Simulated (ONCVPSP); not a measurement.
# Run report: Md, pseudopotential generation

System: mendelevium (Md, Z = 101), core [Xe] 4f14 5d10, reference valence 5f13 6s2 6p6 6d0.5 7s1.5, valence charge 23.
Method: ONCV potential, PBE, scalar-relativistic, made with ONCVPSP 4.0.1.

### Input
```
# ATOM AND REFERENCE CONFIGURATION
# atsym  z   nc   nv     iexc    psfile
  Md 101.00   13    5        4      upf
#
#   n    l    f
    1    0    2.00
    2    0    2.00
    2    1    6.00
    3    0    2.00
    3    1    6.00
    3    2   10.00
    4    0    2.00
    4    1    6.00
    4    2   10.00
    4    3   14.00
    5    0    2.00
    5    1    6.00
    5    2   10.00
    5    3   13.00
    6    0    2.00
    6    1    6.00
    6    2    0.50
    7    0    1.50
#
# PSEUDOPOTENTIAL AND OPTIMIZATION
# lmax
    3
#
#   l,   rc,      ep,       ncon, nbas, qcut
    0    1.75    0.00    3    8    5.70
    1    2.55    0.00    4    7    5.40
    2    3.95    0.00    4    9    3.70
    3    1.15    0.00    4    9   17.50
#
# LOCAL POTENTIAL
# lloc, lpopt,  rc(5),   dvloc0
    4    4    1.10    0.00
#
# VANDERBILT-KLEINMAN-BYLANDER PROJECTORs
# l, nproj, debl
    0    2    3.30
    1    1    3.50
    2    2    3.20
    3    3    0.50
#
# MODEL CORE CHARGE
# icmod, fcfact, rcfact
    1    0.92    0.00
#
# LOG DERIVATIVE ANALYSIS
# epsh1, epsh2, depsh
   -4.00    5.00    0.02
#
# OUTPUT GRID
# rlmax, drl
    6.00    0.01
#
# TEST CONFIGURATIONS
# ncnf
    4
# nvcnf
#   n    l    f
    5
    5    3   13.00
    6    0    2.00
    6    1    6.00
    6    2    0.00
    7    0    2.00
#
    5
    5    3   13.00
    6    0    2.00
    6    1    6.00
    6    2    0.00
    7    0    1.00
#
    5
    5    3   13.00
    6    0    2.00
    6    1    6.00
    6    2    0.00
    7    0    0.00
#
    5
    5    3   12.00
    6    0    2.00
    6    1    6.00
    6    2    1.00
    7    0    2.00
#
```

Hardware: 1 CPU thread, shared host.

Run as:
```bash
oncvpsp.x < Md.dat > Md.out
```

### Output (extracts)
```
ONCVPSP  (Optimized Norm-Conservinng Vanderbilt PSeudopotential)
scalar-relativistic version 4.0.1

#   n    l    f        energy (Ha)
    1    0    2.00    -5.3908649E+03
    2    0    2.00    -1.0459029E+03
    2    1    6.00    -8.3401035E+02
    3    0    2.00    -2.7158314E+02
    3    1    6.00    -2.1408074E+02
    3    2   10.00    -1.7182781E+02
    4    0    2.00    -7.2735249E+01
    4    1    6.00    -5.4062339E+01
    4    2   10.00    -3.7959454E+01
    4    3   14.00    -2.1779059E+01
    5    0    2.00    -1.6738415E+01
    5    1    6.00    -1.0743544E+01
    5    2   10.00    -5.2063187E+00
    5    3   13.00    -2.0398074E-01
    6    0    2.00    -2.2845284E+00
    6    1    6.00    -9.3438642E-01
    6    2    0.50    -2.0043144E-02
    7    0    1.50    -1.5623113E-01

Reference configufation results
  iterations    33
  all-electron total energy (Ha)   -3.56539341D+04

Begin loop to  construct optimized pseudo wave functions
and semi-local pseudopoentials for all angular momenta

Calculating optimized projector #   1

 for l=   0

    Fraction of norm inside rc  0.901717
    Optimizing pswf for qcut=   5.71 a_B^-1,  ecut=  16.30 Ha
    Residual kinetic energy error=  9.62D-05 Ha

    Energy error per electron        Cutoff
         Ha          eV             Ha
         0.01000     0.27211       10.41
         0.00100     0.02721       13.43
         0.00010     0.00272       17.19
         0.00001     0.00027       70.37

Calculating optimized projector #   2

 for l=   0

    Fraction of norm inside rc  0.037330
    Optimizing pswf for qcut=   5.71 a_B^-1,  ecut=  16.30 Ha
    Residual kinetic energy error=  3.82D-05 Ha

    Energy error per electron        Cutoff
         Ha          eV             Ha
         0.01000     0.27211        7.39
         0.00100     0.02721       12.11
         0.00010     0.00272       15.13
         0.00001     0.00027       24.78

Calculating optimized projector #   1

 for l=   1

    Fraction of norm inside rc  0.942276
    Optimizing pswf for qcut=   5.41 a_B^-1,  ecut=  14.62 Ha
    Residual kinetic energy error=  7.34D-08 Ha

    Energy error per electron        Cutoff
         Ha          eV             Ha
         0.01000     0.27211        5.38
         0.00100     0.02721        7.03
         0.00010     0.00272        8.45
         0.00001     0.00027        9.55

   Wellstate for l =  2  n = 11
     eigenvalue =   3.1800
     asymptotic potential =   3.6800
     half-point radius =  6.9154

Calculating optimized projector #   1

 for l=   2

    Fraction of norm inside rc  0.508011
    Optimizing pswf for qcut=   3.70 a_B^-1,  ecut=   6.83 Ha
    Residual kinetic energy error=  7.38D-07 Ha

    Energy error per electron        Cutoff
         Ha          eV             Ha
         0.01000     0.27211        3.12
         0.00100     0.02721        4.35
         0.00010     0.00272        5.20
         0.00001     0.00027        6.03

Calculating optimized projector #   2

 for l=   2

    Fraction of norm inside rc  0.198115
    Optimizing pswf for qcut=   3.70 a_B^-1,  ecut=   6.83 Ha
    Residual kinetic energy error=  5.22D-04 Ha

    Energy error per electron        Cutoff
         Ha          eV             Ha
         0.01000     0.27211        5.50
         0.00100     0.02721        6.73
         0.00010     0.00272       20.19
         0.00001     0.00027       26.64

   Wellstate for l =  3  n =  6
     eigenvalue =   0.2960
     asymptotic potential =   0.7960
     half-point radius =  9.2045

   Wellstate for l =  3  n =  7
     eigenvalue =   0.7960
     asymptotic potential =   1.2960
     half-point radius =  7.3681

Calculating optimized projector #   1

 for l=   3

    Fraction of norm inside rc  0.646312
    Optimizing pswf for qcut=  17.50 a_B^-1,  ecut= 153.14 Ha
    Residual kinetic energy error=  2.72D-07 Ha

    Energy error per electron        Cutoff
         Ha          eV             Ha
         0.01000     0.27211       78.56
         0.00100     0.02721       96.50
         0.00010     0.00272      111.81
         0.00001     0.00027      124.64

Calculating optimized projector #   2

 for l=   3

    Fraction of norm inside rc  0.009066
    Optimizing pswf for qcut=  17.50 a_B^-1,  ecut= 153.14 Ha
    Residual kinetic energy error=  1.26D-10 Ha

    Energy error per electron        Cutoff
         Ha          eV             Ha
         0.01000     0.27211       39.25
         0.00100     0.02721       62.88
         0.00010     0.00272       83.42
         0.00001     0.00027      100.73

Calculating optimized projector #   3

 for l=   3

    Fraction of norm inside rc  0.022139
    Optimizing pswf for qcut=  17.50 a_B^-1,  ecut= 153.14 Ha
    Residual kinetic energy error=  4.37D-10 Ha

    Energy error per electron        Cutoff
         Ha          eV             Ha
         0.01000     0.27211       50.94
         0.00100     0.02721       73.34
         0.00010     0.00272       92.76
         0.00001     0.00027      109.21

Construct Vanderbilt / Kleinmman-Bylander projectors

B matrix Hermiticity error, ll=   0
   1   2    2.5477E-04

  Orthonormal projector coefficients  1.3018E+01  2.0403E+00

B matrix Hermiticity error, ll=   2
   1   2    1.0319E-04

  Orthonormal projector coefficients  5.0299E+00 -7.6551E-01

B matrix Hermiticity error, ll=   3
   1   2    3.7277E-05
   1   3   -1.2272E-04
   2   3    7.6997E-06

  Orthonormal projector coefficients  8.8985E+01 -1.4020E+01 -2.7972E+00

Model core correction analysis
  based on d2Exc/dn_idn_j

d2excae - all-electron derivatives

   -1.531819D-02   -1.424469D-02   -1.017368D-02   -1.874770D-03
   -1.606054D-03
   -1.424456D-02   -2.138158D-02   -1.642881D-02   -2.084245D-03
   -1.137091D-03
   -1.017296D-02   -1.642877D-02   -1.938505D-02   -5.218253D-03
   -3.432580D-03
   -1.906599D-03   -2.086163D-03   -5.290116D-03   -7.361299D-03
   -1.062505D-02
   -1.651029D-03   -1.139897D-03   -3.539847D-03   -1.028457D-02
   -1.662849D-02

d2excps - pseudofunction derivatives with no core correction

   -2.549935D-02   -2.102012D-02   -1.404558D-02   -1.852449D-03
   -2.047524D-03
   -2.102017D-02   -2.194251D-02   -1.713472D-02   -1.966585D-03
   -1.200331D-03
   -1.404493D-02   -1.713472D-02   -1.856512D-02   -5.035037D-03
   -3.547496D-03
   -1.884272D-03   -1.968493D-03   -5.106913D-03   -7.813932D-03
   -1.095861D-02
   -2.092497D-03   -1.203116D-03   -3.654768D-03   -1.061812D-02
   -1.664420D-02

rms 2nd derivative error    3.022492E-03

Polynomial model core charge

d2excps - pseudofunction derivatives with core correction

   -1.557745D-02   -1.499761D-02   -1.151671D-02   -1.815372D-03
   -1.614162D-03
   -1.499752D-02   -1.792764D-02   -1.521278D-02   -1.930533D-03
   -9.462540D-04
   -1.151602D-02   -1.521274D-02   -1.755618D-02   -5.001582D-03
   -3.436865D-03
   -1.847196D-03   -1.932438D-03   -5.073451D-03   -7.803611D-03
   -1.094928D-02
   -1.659123D-03   -9.490535D-04   -3.544139D-03   -1.060879D-02
   -1.661515D-02

rms 2nd derivative error    9.729908E-04

Pseudoatom total energy -185.345764

Diagnostic tests using Vanderbilt-Kleinman-Bylander pseudopotentials
  1 or more projectors used as specified by nproj input data

   l    rcore       rmatch      e in        delta e   norm test  slope test

   0   1.7536198   1.8068635  -2.2845284   0.0000619   1.0002213   1.0002432
   0   1.7536198   1.8068635  -0.1562311   0.0000023   1.0000434   1.0000492

   1   2.5562789   2.6338931  -0.9343864  -0.0000000   0.9999996   0.9999986

   2   3.9560414   4.0761554  -0.0200431   0.0000000   0.9999479   0.9999460
   2   3.9560414   4.0761554   3.1799569   0.0000201   1.0007481   1.0007481

   3   1.1536572   1.1886848  -0.2039807   0.0000612   1.0003202   1.0003291
   3   1.1536572   1.1886848   0.2960193   0.0000414   1.0005254   1.0005254
   3   1.1536572   1.1886848   0.7960193   0.0000148   1.0005884   1.0005884

 Testing for bound ghosts
   n   l    E NL Schr. Eq   E Basis Diag.   E Cutoff

   1   0       -2.284467       -2.284523     85.84
   2   0       -0.156229       -0.076031     85.84

   2   1       -0.934386       -0.934315     23.95

   3   2       -0.020043       -0.017803     28.28

   4   3       -0.203920       -0.196441    458.81

 Testing for highly-localized positive-energy ghosts
       l    <radius>/rc     E Basis Diag.   E Cutoff

       0        0.212969        0.478970     85.84  WARNING - GHOST(+)

       1        0.902887        0.168046     23.95  WARNING - GHOST(+)

       2        0.244787        2.858345     28.28  WARNING - GHOST(+)

       3        0.659549      161.414802    458.81  WARNING - GHOST(+)

Test configuration 0

   n   l     f        eae           eps        diff
   1   0  2.0000-5390.86485025
   2   0  2.0000-1045.90289637
   2   1  6.0000 -834.01034548
   3   0  2.0000 -271.58313807
   3   1  6.0000 -214.08073901
   3   2 10.0000 -171.82781441
   4   0  2.0000  -72.73524881
   4   1  6.0000  -54.06233922
   4   2 10.0000  -37.95945376
   4   3 14.0000  -21.77905895
   5   0  2.0000  -16.73841455
   5   1  6.0000  -10.74354431
   5   2 10.0000   -5.20631870
   5   3 13.0000   -0.20398074   -0.20391957    6.12D-05
   6   0  2.0000   -2.28452837   -2.28446651    6.19D-05
   6   1  6.0000   -0.93438642   -0.93438647   -4.93D-08
   6   2  0.5000   -0.02004314   -0.02004312    1.99D-08
   7   0  1.5000   -0.15623113   -0.15622880    2.33D-06

    Total energies and differences
      AE_ref= -3.56539341D+04  AE_tst= -3.56539341D+04  dif=  0.00D+00
      PS_ref= -1.85345764D+02  PS_tst= -1.85345764D+02  dif=  1.14D-13
      PSP excitation error= -1.14D-13

Test configuration 1

   n   l     f        eae           eps        diff
   1   0  2.0000-5390.85750574
   2   0  2.0000-1045.89618287
   2   1  6.0000 -834.00363976
   3   0  2.0000 -271.57640343
   3   1  6.0000 -214.07400269
   3   2 10.0000 -171.82111913
   4   0  2.0000  -72.72851340
   4   1  6.0000  -54.05561797
   4   2 10.0000  -37.95274994
   4   3 14.0000  -21.77234377
   5   0  2.0000  -16.73182361
   5   1  6.0000  -10.73702552
   5   2 10.0000   -5.19999247
   5   3 13.0000   -0.19793463   -0.19682881    1.11D-03
   6   0  2.0000   -2.27891998   -2.27785805    1.06D-03
   6   1  6.0000   -0.92818090   -0.92757673    6.04D-04
   7   0  2.0000   -0.15017472   -0.15011602    5.87D-05

    Total energies and differences
      AE_ref= -3.56539341D+04  AE_tst= -3.56540022D+04  dif= -6.81D-02
      PS_ref= -1.85345764D+02  PS_tst= -1.85413917D+02  dif= -6.82D-02
      PSP excitation error=  9.87D-05

Test configuration 2

psatom: WARNING lschvkbb convergence error n,l,iter=   3   2   4
ea(ii),et,emin,emax -2.203211E-02 -2.423532E-02 -2.423532E-02 -2.423532E-02
run_config: WARNING for fully non-local PS atom, stg. 1
 WARNING no output for configuration 3

Test configuration 3

psatom: WARNING lschvkbb convergence error n,l,iter=   3   2   3
ea(ii),et,emin,emax -2.004312E-02 -2.204744E-02 -2.204744E-02 -2.204744E-02
run_config: WARNING for fully non-local PS atom, stg. 1
 WARNING no output for configuration 4

Test configuration 4

   n   l     f        eae           eps        diff
   1   0  2.0000-5391.07245772
   2   0  2.0000-1046.11985491
   2   1  6.0000 -834.22701374
   3   0  2.0000 -271.81094293
   3   1  6.0000 -214.30863471
   3   2 10.0000 -172.05534185
   4   0  2.0000  -72.96193250
   4   1  6.0000  -54.28867114
   4   2 10.0000  -38.18580906
   4   3 14.0000  -22.00655905
   5   0  2.0000  -16.96279508
   5   1  6.0000  -10.96410187
   5   2 10.0000   -5.41938527
   5   3 12.0000   -0.38245576   -0.37549246    6.96D-03
   6   0  2.0000   -2.44360445   -2.44390248   -2.98D-04
   6   1  6.0000   -1.05577740   -1.06022656   -4.45D-03
   6   2  1.0000   -0.05513519   -0.05328932    1.85D-03
   7   0  2.0000   -0.18286014   -0.18416245   -1.30D-03

    Total energies and differences
      AE_ref= -3.56539341D+04  AE_tst= -3.56537431D+04  dif=  1.91D-01
      PS_ref= -1.85345764D+02  PS_tst= -1.85159827D+02  dif=  1.86D-01
      PSP excitation error=  5.12D-03
```

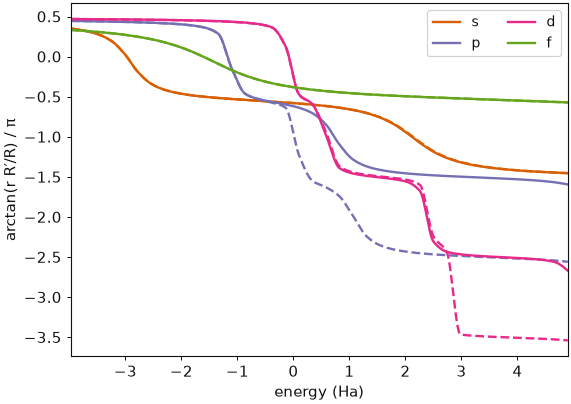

Fig. 1: Unwrapped phase arctan(r R′/R) in units of π against energy, all-electron (solid) and pseudo (dashed); the pseudo phase is matched to the all-electron one at the reference energy. Here R(r) is the radial function. A near-vertical step is a level narrower than the spacing of the points behind the curves.

- Range over which the phases agree within 0.05 rad: s: up to about 0.5 Ha; p: up to about -0.3 Ha; d: up to about 0.5 Ha; f: over the whole range drawn.
- Ghost states: Going away from the reference energies, the phases part by more than π/2 in: p at about 0.1 Ha (above its reference energy, pseudo phase lower, at the flagged ghost); d at about 2.9 Ha (above its reference energy, pseudo phase lower, at the flagged ghost). Such a step is either a state that only one of the two atoms has or an ordinary level shifted in energy. The separate test gives: no bound ghost flagged; GHOST(+) flagged for s at 13.0 eV, p at 4.6 eV, d at 77.8 eV (flags above 300 eV left out).

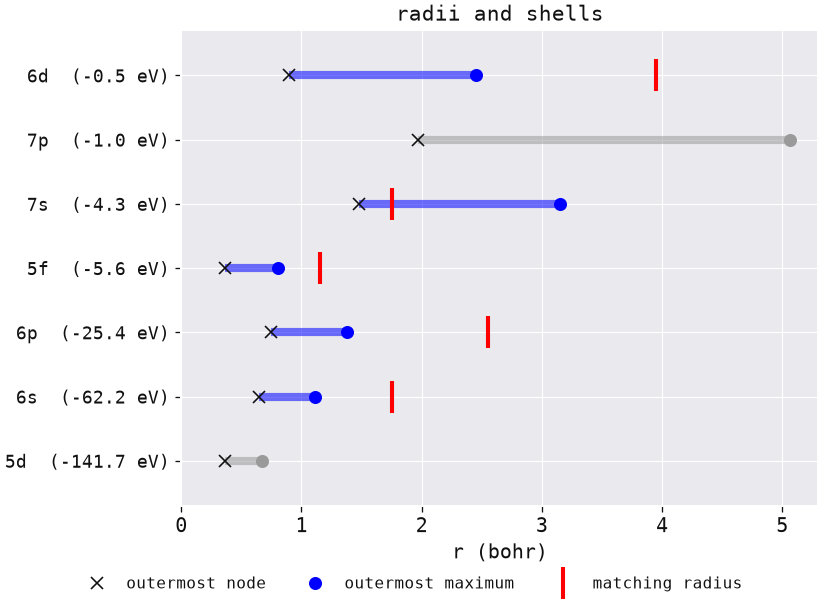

Fig. 2: Outer shells of the all-electron reference atom: each bar runs from the outermost node (or the nucleus) to the outermost maximum of u(r); the tick is the radius chosen for the pseudo-wave. Shells without a tick have no pseudo-wave of their own. Levels, nodes and maxima are from ld1.x, scalar-relativistic.

- Radii against the shells: 6s: 1.75 bohr, outside the maximum; 6p: 2.55 bohr, outside the maximum; 5f: 1.15 bohr, outside the maximum; 7s: 1.75 bohr, between node and maximum; 6d: 3.95 bohr, outside the maximum.

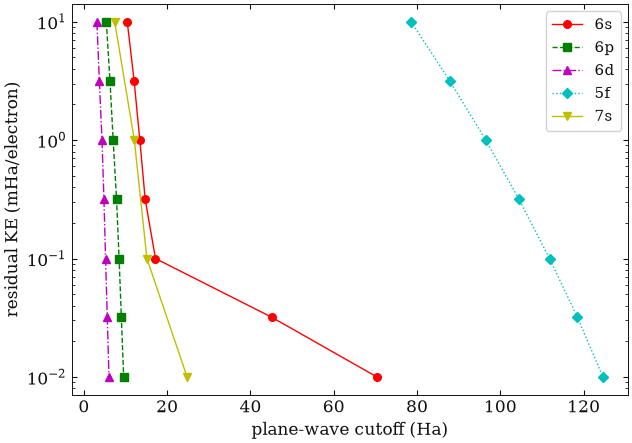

Fig. 3: Residual kinetic energy of the pseudo-waves (the first of each channel, and further valence shells) beyond the plane-wave cutoff, as the generator prints it.

- Cutoffs for 1 mHa per electron: 5f: 96 Ha; 6s: 13 Ha; 7s: 12 Ha; 6p: 7.0 Ha; 6d: 4.3 Ha.
- Hardest wave at 1 mHa per electron: 5f, with rc = 1.15 bohr and qcut = 17.5 1/bohr. The optimisation minimises, but can't always remove, the kinetic energy above qcut²/2 = 153.1 Ha, and a larger rc would as a rule soften the wave at some cost in transferability.
- Cutoffs for the occupied states: 96 Ha for 1 mHa and 112 Ha for 0.1 mHa per electron. The first is set by 5f.

### Results in brief

- outcome: generated, with a spurious state above the valence levels
- cutoffs needed: 96 Ha and 112 Ha (the cutoffs at which the residual kinetic energy of the hardest occupied pseudo-wave falls to 1 and 0.1 mHa per electron)
- ghost test: no bound ghost flagged; GHOST(+) flagged for s at 13.0 eV, p at 4.6 eV, d at 77.8 eV (flags above 300 eV left out)
- configuration tests: 2 of 4 tests not solved
- rms error of d²Exc/dni dnj: 3.02 mHa without and 0.97 mHa with the model core
- largest excitation error among the tests solved: +139 meV (all-electron minus pseudo) for 5f12 6s2 6p6 6d1 7s2
- clearest signs, in the scattering phases, of states that the all-electron atom lacks: p near 0.2 Ha, d near 2.9 Ha
- range over which the phases arctan(r R′/R) at the test radius agree within 0.05 rad (a looser test near the poles than one of phase shifts): s: up to about 0.5 Ha; p: up to about -0.3 Ha; d: up to about 0.5 Ha; f: over the whole range computed
- wall time: 6.1 s

### Remarks

The scattering phases show a p state near 0.2 Ha, 1.1 Ha above the channel's reference energy, that the all-electron atom lacks; it spoils states at that energy. Warnings of the program, in the generation or the tests: psatom: WARNING lschvkbb convergence error n,l,iter= 3 2 3; psatom: WARNING lschvkbb convergence error n,l,iter= 3 2 4.
